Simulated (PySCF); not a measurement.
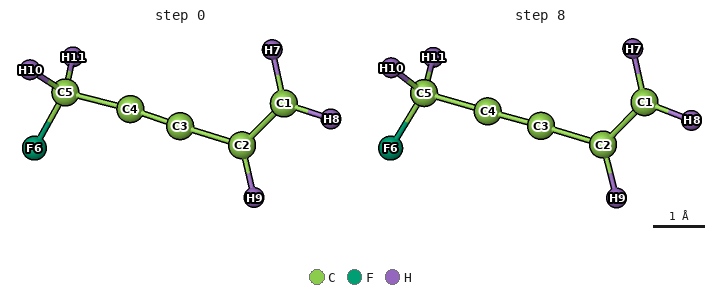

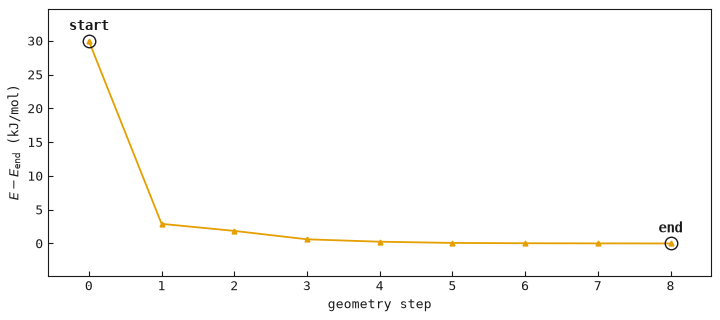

First and last geometry of a relaxation of C₅H₅F, with the history of the run. Style: ball-and-stick. Shown at a tilt.

The start comes from GFN2-xTB. Its atoms were then displaced at random by about 0.01 Å.

Computed with PBE0-D3(BJ)/def2-SVP geometry optimisation, gas phase in PySCF 2.14.0, density-fitted response routines. 

Q: What do the curves and the structures tell?

A: It converged. The largest move after the best rigid fit is that of C4, 0.078 Å. Largest moves by element: C 0.078 Å, F 0.076 Å, H 0.056 Å. Some distances before and after: C3–C4 1.152 → 1.215 Å, C2–H9 1.064 → 1.097 Å, C4–C5 1.482 → 1.455 Å, C1–H8 1.068 → 1.092 Å. Among the angles between lasting bonds that change: C3–C4–C5 175.8° → 179.3°, C2–C1–H8 123.5° → 120.7°. Over 8 geometry steps the energy falls by 30.0 kJ/mol. Cost: 35 s on 1 thread of Arm Neoverse V1 (shared host).
